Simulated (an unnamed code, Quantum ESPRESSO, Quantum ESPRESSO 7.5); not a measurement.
## Charging 2H-WOS, 1 layer

How does the Fermi level of 2H-WOS, 1 layer move as charge is added against a counter-electrode?

Main program and level: Quantum ESPRESSO 7.5; plane-wave DFT, PBE, GBRV ultrasoft pseudopotentials (geometry by the unnamed code with PAW datasets; geometry under PBE).

## 1. The structure

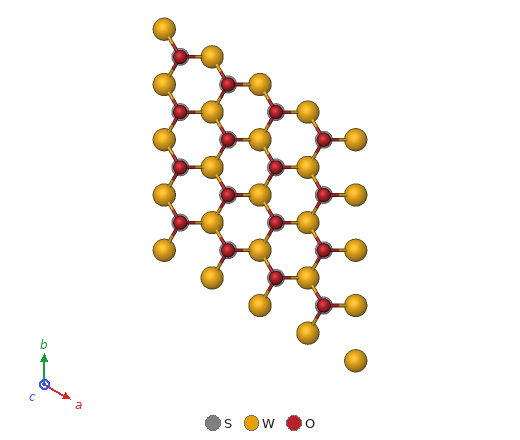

The cell as given, from above (sulfur grey, tungsten orange, oxygen red). 4×4×1 cells are drawn. Bonds to atoms that aren't drawn are left out. Some periodic images of atoms are drawn too.

The cell holds 3 atoms: 1 S, 1 W and 1 O. Cell: a = 3.053 Å, b = 3.053 Å, c = 19.022 Å, α = 90.0°, β = 90.0°, γ = 120.0°. It derives from WOS. Vacuum lies along c.

This sheet is a model structure: its symmetry is held, and its stability is not tested here.

## 2. Geometry from the unnamed code

The geometry comes first, from a plane-wave PAW code, so that the later runs on this slab share one structure.

Contents of input.yaml:

```yaml
crystal:
  lattice:
    - [3.052956, 0.0, 0.0]
    - [-1.526478, 2.6439374526, 0.0]
    - [0.0, 0.0, 19.022203858]
  atoms:
    - { symbol: S, position: [0.3333333333, 0.6666666667, 0.4205611537] }
    - { symbol: W, position: [0.0, 0.0, 0.5158268599] }
    - { symbol: O, position: [0.3333333333, 0.6666666667, 0.5794388463] }
kpoints:
  mp_grid: { grid: [12, 12, 1] }
hamiltonian:
  xc: pbe
scf:
  occupations: { method: fermi_dirac, width: 0.05 }
  convergence: { dr2_threshold: 1.0e-08 }
efield:
  axis: 3
  dipole_correction: true
  ramp_position: 0.97
  ramp_width: 0.04
relax:
  f_tol: 0.01
  cell: { fix: [c, alpha, beta] }
output:
  write_potential: true
  write_density: true
  volumetric_format: npy
```

Run with:

```sh
$ dft run input.yaml --threads 4 --pin off --max-ram 8192MiB --backend cpu --events-out ev --progress --plain --runs-dir out
```

Numbers of over 12 decimals in the logs are rounded to 6 here.

The program printed:

```text
Warning: relax.cell: scf.convergence.dr2_threshold = 1e-8 eV is looser than the 3e-10 eV advised for a relaxation that steers and ends on the stress (1e-10 eV for each atom of the cell: 3). What an SCF threshold leaves in a stress goes as its square root, and in the free energy as the threshold itself, and one threshold admits the most on a small cell: [figures from the program's tests cut] Set scf.convergence.dr2_threshold to 3e-10 eV or tighter. The threshold is an SCF's pass mark: one that does not reach it within its budget of iterations ends unconverged, or closes short of it on a stop that the run arms, and scf.convergence.dr2_threshold's page says what that costs each kind of run
Engine: dft, aarch64-unknown-linux-gnu
Pseudopotentials: kind: paw
Pseudopotential: S, paw, valence charge 6, recommended cutoff 420 eV (normal), S.paw
Pseudopotential: W, paw, valence charge 14, recommended cutoff 420 eV (normal), W.paw
Pseudopotential: O, paw, valence charge 6, recommended cutoff 420 eV (normal), O.paw
Functional definition: PBE
  parameter kappa = 0.804
  parameter beta = 0.066725
  exchange = pbe_x(kappa = kappa, mu = beta*pi^2/3)
  correlation = pbe_c(beta = beta)
Crystal: 3 atoms, lattice volume = 153.544 Å³
Basis set: ecut = 420 eV, 2991 PW (Γ), exchange–correlation on 48×48×256 points (8 copies of the dense FFT grid, shifted against one another)
Bands: 17, of which v1, the nominal top of the filled ones, is band 13 counted from 1 (12 counted from 0)
Symmetry: 6 space group operations
Space group: P3m1 (ITA 156), of the structure as read, at distance tolerance 5.4e-5 Å
k-points: 19 of 144 (time reversal used)
Non-local potential: S, projectors of the file, l = 0: 2, l = 1: 2, l = 2: 2
Non-local potential: W, projectors of the file, l = 0: 3, l = 1: 2, l = 2: 2, l = 3: 1
Non-local potential: O, projectors of the file, l = 0: 2, l = 1: 2, l = 2: 1
PAW form: soft (Blöchl's): semilocal exchange-correlation on the pseudo side does not see the compensation charge
PAW one-centre angular grid: S, 110 points (default); XC on 64 Gauss nodes
PAW one-centre angular grid: W, 590 points (default); XC on 64 Gauss nodes
PAW one-centre angular grid: O, 110 points (default); XC on 64 Gauss nodes
Initial density: superposition of atomic densities (neutral atoms: chi_scale 0, normalization atom), corrected by the library's trained network
Initial wavefunctions: pseudopotential atomic-orbital guess
Functional: x = pbe(κ = 0.804, μ = 0.219515), c = pbe(β = 0.066725)
SCF iter   1: F=—  HF=-11855.274844 eV  |F-HF|=—  |Δ(HF+E_count)|=         —  Δρ=4.06e-3  dr2=2.88e-2  ethr=1.77e-3  p=-0.072 e·Å  D=-8.44e-2 V/Å  ΔV_dip=1.61 eV  dr2_dipole=4.63e-4  V_vac-E_F(+/−)=6.20/4.60 eV  ⟨swp⟩=9.0  Hψ=2220  notcnv=0
efield: sawtooth ramp at fractional position 0.9700 (set: `efield.ramp_position`, or a place that a band, a saddle search or an elastic batch's reference lends), width 0.0400; the density the first Hamiltonian is built on has a dipole p = -0.072 e·Å; the dipole correction subtracts the counter field D = -8.44e-2 V/Å, which shifts the + side's vacuum level by +1.61 eV against the − side's; the planar-averaged density in the ramp window peaks in size at 3.2e-5 e/Å³
preconditioner: auto → none  [insulator: Δε(μ)=1.435 eV  Ē_g=9.228 eV  σ=0.050 eV  W_gap=1.00  n_scr=12 (ndim 8)  ℏωp=12.7 eV  f_vac=0.675  D(μ)=0.00/eV (n_scr^D=0)  ε∞_Penn≈2.9]
SCF iter   2: F=—  HF=-11855.288044 eV  |F-HF|=—  |Δ(HF+E_count)|=   1.32e-2  Δρ=5.09e-3  dr2=9.84e-2  ethr=1.11e-4  p=-0.058 e·Å  D=-6.79e-2 V/Å  ΔV_dip=1.29 eV  dr2_dipole=1.82e-2  V_vac-E_F(+/−)=5.81/4.52 eV  ⟨swp⟩=3.9  Hψ=968  notcnv=0
SCF iter   3: F=—  HF=-11855.286320 eV  |F-HF|=—  |Δ(HF+E_count)|=   1.72e-3  Δρ=3.75e-3  dr2=1.09e-1  ethr=1.11e-4  p=-0.092 e·Å  D=-1.08e-1 V/Å  ΔV_dip=2.05 eV  dr2_dipole=2.28e-2  V_vac-E_F(+/−)=6.16/4.11 eV  ⟨swp⟩=3.0  Hψ=649  notcnv=0
SCF iter   4: F=—  HF=-11855.280565 eV  |F-HF|=—  |Δ(HF+E_count)|=   5.75e-3  Δρ=2.79e-3  dr2=4.53e-2  ethr=1.11e-4  p=-0.086 e·Å  D=-1.02e-1 V/Å  ΔV_dip=1.94 eV  dr2_dipole=9.33e-3  V_vac-E_F(+/−)=6.13/4.19 eV  ⟨swp⟩=1.0  Hψ=459  notcnv=0
SCF iter   5: F=—  HF=-11855.277103 eV  |F-HF|=—  |Δ(HF+E_count)|=   3.46e-3  Δρ=8.49e-4  dr2=2.72e-3  ethr=1.11e-4  p=-0.080 e·Å  D=-9.41e-2 V/Å  ΔV_dip=1.79 eV  dr2_dipole=4.66e-4  V_vac-E_F(+/−)=6.05/4.26 eV  ⟨swp⟩=2.0  Hψ=420  notcnv=0
SCF iter   6: F=—  HF=-11855.277132 eV  |F-HF|=—  |Δ(HF+E_count)|=   2.87e-5  Δρ=1.73e-4  dr2=4.69e-5  ethr=1.05e-5  p=-0.079 e·Å  D=-9.36e-2 V/Å  ΔV_dip=1.78 eV  dr2_dipole=7.26e-6  V_vac-E_F(+/−)=6.04/4.26 eV  ⟨swp⟩=1.9  Hψ=381  notcnv=0
SCF iter   7: F=—  HF=-11855.277142 eV  |F-HF|=—  |Δ(HF+E_count)|=   9.64e-6  Δρ=4.21e-5  dr2=1.44e-6  ethr=1.80e-7  p=-0.079 e·Å  D=-9.34e-2 V/Å  ΔV_dip=1.78 eV  dr2_dipole=2.82e-9  V_vac-E_F(+/−)=6.04/4.26 eV  ⟨swp⟩=3.3  Hψ=602  notcnv=0
SCF iter   8: F=—  HF=-11855.277215 eV  |F-HF|=—  |Δ(HF+E_count)|=   7.35e-5  Δρ=1.11e-5  dr2=1.26e-7  ethr=5.53e-9  p=-0.079 e·Å  D=-9.33e-2 V/Å  ΔV_dip=1.77 eV  dr2_dipole=2.09e-10  V_vac-E_F(+/−)=6.04/4.26 eV  ⟨swp⟩=2.6  Hψ=607  notcnv=0
SCF iter   9: F=-11855.277215 eV  HF=-11855.277215 eV  |F-HF|=1.77e-8  |Δ(HF+E_count)|=   2.47e-9  Δρ=2.81e-6  dr2=5.34e-9  ethr=3.85e-11  p=-0.079 e·Å  D=-9.33e-2 V/Å  ΔV_dip=1.78 eV  dr2_dipole=7.99e-10  V_vac-E_F(+/−)=6.04/4.26 eV  ⟨swp⟩=10.1  Hψ=2706  notcnv=0
SCF 1 converged in 9 iterations: F = -11855.277215 eV  dr2 = 5.34e-9
  greatest PAW one-centre occupation: 1.000 electrons in one spin orbital (limit 2), on the W atom at site 1 (counted from 0), in its partial waves of l = 0
relax step   1: F+E_penalty+E_count = -11855.27721523 eV  Δ(F+E_penalty+E_count) = +0.000e0 eV  max|allowed force component| = 3.108e0 eV/Å  Δτ_max = 0.0000 Å  P = -5.199 GPa  Ω = 153.544 Å³  fix = [c, alpha, beta]  reactions: c -7.613 GPa  (9 SCF iters, accepted)
Crystal: 3 atoms, lattice volume = 150.966 Å³
Basis set: ecut = 420 eV, 2931 PW (Γ), exchange–correlation on 48×48×256 points (8 copies of the dense FFT grid, shifted against one another)
Initial density: handed on by an earlier stage of this run
Initial wavefunctions: those handed on with the density
iter 1 solved again at ethr=6.44e-4 eV; its pass at ethr=3.10e-3 eV (dr2=1.67e-1 eV) is discarded
SCF iter   1: F=—  HF=-11855.638195 eV  |F-HF|=—  |Δ(HF+E_count)|=         —  Δρ=1.20e-2  dr2=1.88e-1  ethr=6.44e-4  p=-0.078 e·Å  D=-9.33e-2 V/Å  ΔV_dip=1.77 eV  dr2_dipole=2.78e-3  V_vac-E_F(+/−)=6.10/4.32 eV  ⟨swp⟩=1.7  Hψ=2652  notcnv=0
[...]
SCF iter   9: F=-11855.672668 eV  HF=-11855.672668 eV  |F-HF|=3.46e-10  |Δ(HF+E_count)|=   1.41e-9  Δρ=1.24e-6  dr2=1.32e-9  ethr=3.85e-11  p=-0.073 e·Å  D=-8.88e-2 V/Å  ΔV_dip=1.69 eV  dr2_dipole=2.18e-14  V_vac-E_F(+/−)=5.71/4.02 eV  ⟨swp⟩=11.5  Hψ=2504  notcnv=0
SCF 3 converged in 9 iterations: F = -11855.672668 eV  dr2 = 1.32e-9
relax step   3: F+E_penalty+E_count = -11855.67266839 eV  Δ(F+E_penalty+E_count) = -8.183e-2 eV  max|allowed force component| = 4.632e-1 eV/Å  Δτ_max = 0.0854 Å  P = -0.336 GPa  Ω = 147.968 Å³  energy of the carried Pulay correction = +3.191e-3 eV  fix = [c, alpha, beta]  reactions: c -1.088 GPa  (9 SCF iters, accepted)
[...]
relax step   4: F+E_penalty+E_count = -11855.67897441 eV  Δ(F+E_penalty+E_count) = -6.306e-3 eV  max|allowed force component| = 7.671e-2 eV/Å  Δτ_max = 0.0196 Å  P = -0.131 GPa  Ω = 149.145 Å³  energy of the carried Pulay correction = +2.508e-3 eV  fix = [c, alpha, beta]  reactions: c -0.091 GPa  (8 SCF iters, accepted)
[...]
relax step   5: F+E_penalty+E_count = -11855.67934278 eV  Δ(F+E_penalty+E_count) = -3.684e-4 eV  max|allowed force component| = 1.617e-3 eV/Å  Δτ_max = 0.0013 Å  P = -0.001 GPa  Ω = 148.883 Å³  energy of the carried Pulay correction = +2.660e-3 eV  fix = [c, alpha, beta]  reactions: c +0.011 GPa  (6 SCF iters, accepted)
Initial wavefunctions: pseudopotential atomic-orbital guess (no wavefunctions were taken with the density)
iter 1 solved again at ethr=9.02e-7 eV; its pass at ethr=3.10e-3 eV (dr2=2.34e-4 eV) is discarded
SCF iter   1: F=—  HF=-11855.677126 eV  |F-HF|=—  |Δ(HF+E_count)|=         —  Δρ=9.21e-5  dr2=2.00e-6  ethr=9.02e-7  p=-0.070 e·Å  D=-8.49e-2 V/Å  ΔV_dip=1.61 eV  dr2_dipole=1.02e-8  V_vac-E_F(+/−)=5.66/4.04 eV  ⟨swp⟩=4.2  Hψ=3399  notcnv=0
efield: sawtooth ramp at fractional position 0.9700 (set: `efield.ramp_position`, or a place that a band, a saddle search or an elastic batch's reference lends), width 0.0400; the density the first Hamiltonian is built on has a dipole p = -0.070 e·Å; the dipole correction subtracts the counter field D = -8.49e-2 V/Å, which shifts the + side's vacuum level by +1.61 eV against the − side's; the planar-averaged density in the ramp window peaks in size at 2.1e-6 e/Å³
preconditioner: auto → none  [insulator: Δε(μ)=1.544 eV  Ē_g=10.036 eV  σ=0.050 eV  W_gap=1.00  n_scr=12 (ndim 8)  ℏωp=12.9 eV  f_vac=0.686  D(μ)=0.00/eV (n_scr^D=0)  ε∞_Penn≈2.7]
SCF iter   2: F=—  HF=-11855.677220 eV  |F-HF|=—  |Δ(HF+E_count)|=   9.33e-5  Δρ=5.14e-5  dr2=3.56e-6  ethr=7.68e-9  p=-0.070 e·Å  D=-8.48e-2 V/Å  ΔV_dip=1.61 eV  dr2_dipole=4.33e-7  V_vac-E_F(+/−)=5.66/4.04 eV  ⟨swp⟩=3.2  Hψ=689  notcnv=0
SCF iter   3: F=—  HF=-11855.677221 eV  |F-HF|=—  |Δ(HF+E_count)|=   1.26e-6  Δρ=4.94e-5  dr2=1.08e-5  ethr=7.68e-9  p=-0.070 e·Å  D=-8.52e-2 V/Å  ΔV_dip=1.62 eV  dr2_dipole=2.36e-6  V_vac-E_F(+/−)=5.66/4.04 eV  ⟨swp⟩=2.5  Hψ=506  notcnv=0  recentre
SCF iter   4: F=—  HF=-11855.677220 eV  |F-HF|=—  |Δ(HF+E_count)|=   1.00e-6  Δρ=1.88e-5  dr2=1.10e-6  ethr=7.68e-9  p=-0.070 e·Å  D=-8.48e-2 V/Å  ΔV_dip=1.61 eV  dr2_dipole=1.50e-7  V_vac-E_F(+/−)=5.66/4.04 eV  ⟨swp⟩=2.6  Hψ=491  notcnv=0
SCF iter   5: F=—  HF=-11855.677220 eV  |F-HF|=—  |Δ(HF+E_count)|=   4.36e-8  Δρ=5.77e-6  dr2=1.71e-8  ethr=4.22e-9  p=-0.070 e·Å  D=-8.49e-2 V/Å  ΔV_dip=1.62 eV  dr2_dipole=1.06e-9  V_vac-E_F(+/−)=5.66/4.04 eV  ⟨swp⟩=2.0  Hψ=374  notcnv=0
SCF iter   6: F=-11855.677220 eV  HF=-11855.677220 eV  |F-HF|=8.39e-10  |Δ(HF+E_count)|=   9.71e-9  Δρ=2.09e-6  dr2=1.98e-9  ethr=3.85e-11  p=-0.070 e·Å  D=-8.49e-2 V/Å  ΔV_dip=1.61 eV  dr2_dipole=1.63e-11  V_vac-E_F(+/−)=5.66/4.04 eV  ⟨swp⟩=13.8  Hψ=2902  notcnv=0
SCF 6 converged in 6 iterations: F = -11855.677220 eV  dr2 = 1.98e-9
relax step   6: F+E_penalty+E_count = -11855.67722001 eV  Δ(F+E_penalty+E_count) = +2.123e-3 eV  max|allowed force component| = 1.142e-3 eV/Å  Δτ_max = 0.0000 Å  P = -0.025 GPa  Ω = 148.883 Å³  fix = [c, alpha, beta]  reactions: c -0.001 GPa  stress off target by 3.77e-2 GPa on what of the cell is left free  SCF on the basis re-selected at this cell (its energy is not comparable with the rows above)  (6 SCF iters)
basis re-selected at this cell: Δ(F+E_penalty+E_count) = +2.123e-3 eV, ΔP = -0.025 GPa vs the last step (what re-selecting the basis moved, of the pressure what is left beyond the Pulay correction that the steps carried, after the strain that the cell walked since its last selection, with what the two solves' SCF thresholds leave and, on support functions, any second-order correction that the steps lacked; it is no m [...]
WARN: The output density's exchange-correlation potential varies sharply where the density is thin. Do not read a vacuum level from v_tot or v_xc, or from such a field of the output density. On a cell that repeats whose density bears no net charge and no dipole along the vacuum's axis use v_es (v_loc + v_h of the components); under efield.dipole_correction with no amplitude use v_es + v_field, which holds any externa [...]
SCF converged after 6 iterations
Free energy (F): -11855.677220 eV
Harris-Foulkes:  -11855.677220 eV  (|F-HF|=8.39e-10)
Internal energy: -11855.677220 eV  (E = F + TS)
E sigma→0 (E₀):  -11855.677220 eV
Fermi energy:    0.404014 eV
Dipole field:    D = -0.084904 V/Å  (p = -0.069858 e·Å, saw-weighted, corrected)
Work function:   Φ+ = 5.6572 eV   Φ− = 4.0421 eV
Levels:          The Fermi level and band energies are counted from a zero that moves with the ramp; work functions are not
--- Per-component energies (eV) ---
  E_band       = -519.406742
  E_kinetic    = 732.591563
  E_local      = -17250.818926  (includes V_loc(G=0)·N_el)
  E_nonlocal   = 76.054995
  E_hartree    = 8253.818326
  E_xc         = -438.060879
  E_vxc        = -420.670828  (∫ρ·V_xc dr)
  E_paw        = -9320.188208  (= ΣΔE_a)
  E_vpaw       = -164.955235  (= ΣTr[D̂ρ^β])
  E_aug_tail   = 0.002360  (compensation charges beyond the density's cutoff)
  E_efield     = 0.002966  (sawtooth field / dipole correction)
  E_vefield    = 0.753592  (∫n·V_field dr)
  E_ewald      = 6090.920583
  E_smearing   = -0.000000  (= −TS)
  E_closure    = -0.000000  (closes the sum)
  Σ components = -11855.677220   (vs F -11855.677220, Δ=0.00e0)
--- Forces (eV/Å), atoms counted from 1 ---
  atom   1  S      0.00000000     0.00000000     0.00056778
  atom   2  W     -0.00000000     0.00000000    -0.00114184
  atom   3  O      0.00000000    -0.00000000     0.00057507
  max |Σ_I F_I| component: 1.02e-6 eV/Å
--- Stress (GPa, compression-positive) ---
       -0.037682       0.000000       0.000000
        0.000000      -0.037682       0.000000
        0.000000       0.000000      -0.000711
  P = ⅓ Tr σ = -0.0254 GPa (-0.254 kbar)
--- Band table (eV; the first three rows and the last of 19) ---
  k-point 0: bands = [... 9 lower, -3.8464, -2.5898, -2.5898, -0.3577, 1.9735, 1.9735, 2.5003, 2.5003]
  k-point 1: bands = [... 9 lower, -3.8421, -2.8326, -2.6992, -0.4874, 1.8607, 1.9798, 2.3073, 2.6449]
  k-point 2: bands = [... 9 lower, -4.1853, -3.1449, -2.9020, -0.9418, 1.6777, 1.9411, 2.2319, 3.0723]
  k-point 18: bands = [... 9 lower, -5.3906, -4.5654, -3.5634, -1.3087, 1.1862, 2.7701, 3.6221, 4.3708]
--- Relaxed structure (5 steps of the walk, 5 accepted, 1 SCFs on fresh bases) ---
  F+E_penalty+E_count = -11855.67722001 eV   max|allowed force component| = 1.142e-3 eV/Å   (the final SCF, on the basis selected at the relaxed cell)
  cell:  # Å, volume = 148.8827 Å³
    - [3.006259, -3.4562913848341176e-18, 0]
    - [-1.503129, 2.603496, 0]
    - [0, 0, 19.022203858]
  atoms:
    - { symbol: S, position: [0.333333, 0.666667, 0.427570] }
    - { symbol: W, position: [0, -3.700743415524894e-17, 0.513496] }
    - { symbol: O, position: [0.333333, 0.666667, 0.574761] }
```

Elapsed: 14 s, on 4 threads of Arm Neoverse N1, shared host; peak memory 0.46 GiB.

The steps of the relaxation:

| step | energy less that of the first step (eV) | largest force component (eV/Å) | pressure (GPa) | volume (Å³) |
| --- | --- | --- | --- | --- |
| 1 | 0.0000 | 3.1080 | -5.20 | 153.54 |
| 2 | -0.3136 | 1.9619 | 1.39 | 150.97 |
| 3 | -0.3955 | 0.4632 | -0.34 | 147.97 |
| 4 | -0.4018 | 0.0767 | -0.13 | 149.14 |
| 5 | -0.4021 | 0.0016 | 0.00 | 148.88 |
| 6* | -0.4000 | 0.0011 | -0.03 | 148.88 |

Relaxation steps marked * repeat the geometry before them on a plane-wave basis chosen anew for their cell, so energy and pressure can jump there.

Forces are held to the 6 operations that the run works with; a distortion that breaks them can't arise in this run.

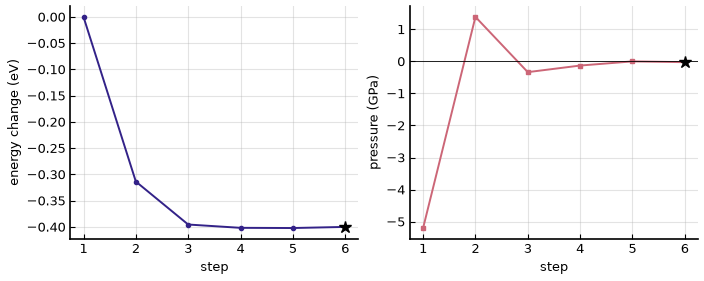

Energy and pressure along the relaxation. Stars mark steps on a basis chosen anew.

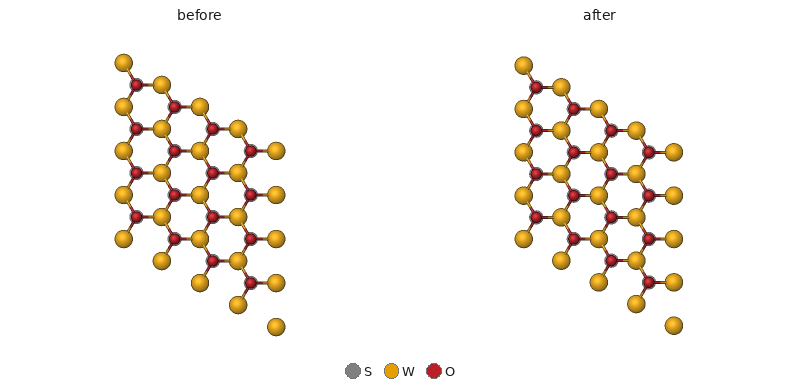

Before and after, at one scale. Bonds to atoms that aren't drawn are left out.

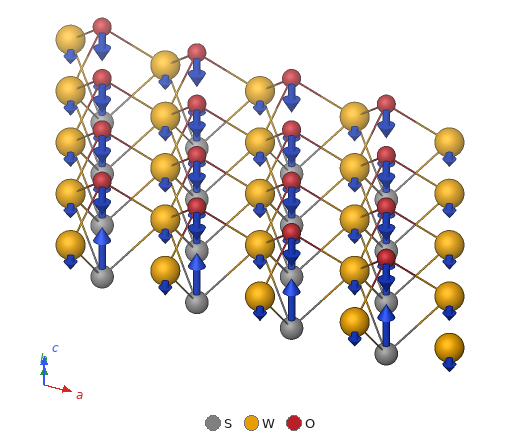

Displacements in the relaxation, exaggerated, measured against the changing cell; the longest in the cell stands for 0.13 Å. Bonds to atoms that aren't drawn are left out. 4×4×1 cells are drawn. Some periodic images of atoms are drawn too.

| cell as run | before | after | change |
| --- | --- | --- | --- |
| a (Å) | 3.053 | 3.006 | -1.5 % |
| b (Å) | 3.053 | 3.006 | -1.5 % |

The atoms that moved most (Å, along periodic axes as changes of fractional coordinates times the final cell, across vacuum about the mean position):

| atom | dx | dy | dz | length |
| --- | --- | --- | --- | --- |
| S1 | 0.000 | 0.000 | 0.133 | 0.133 |
| O3 | 0.000 | 0.000 | -0.089 | 0.089 |
| W2 | 0.000 | 0.000 | -0.044 | 0.044 |

Final coordinates:

```xyz
3
Lattice="3.0063 0.0000 0.0000 -1.5031 2.6035 0.0000 0.0000 0.0000 19.0222" Properties=species:S:1:pos:R:3
S     0.0000    1.7357    8.1333
W     0.0000    0.0000    9.7678
O     0.0000    1.7357   10.9332
```

Numbers from this step:

| Quantity | Value |
| --- | --- |
| free energy | -11855.6772 eV |
| Fermi energy | 0.4040 eV |
| gap by band count | 1.544 eV |
| symmetry operations | 6 |
| dipole along the normal | -0.06986 e·Å |
| vacuum level at the upper face over a Fermi level inside the gap | 5.657 eV |
| vacuum level at the lower face over a Fermi level inside the gap | 4.042 eV |

(Continued in part 2 of 4.)

[Logs are printed without paths, hosts, clocks, repeated set-up lines and the standing remarks that a program may print on its own settings, such as how far it seeks lower states.]

[Hosts, paths, dates, database ids (printed as entryN), source tags and the programs' standing remarks are cut or masked in the printed files.]

[Maps of the electrostatic potential energy from the unnamed code leave out the sawtooth potential of an applied field or a dipole correction, so their vacuum need not be flat; planar profiles and work functions include it.]
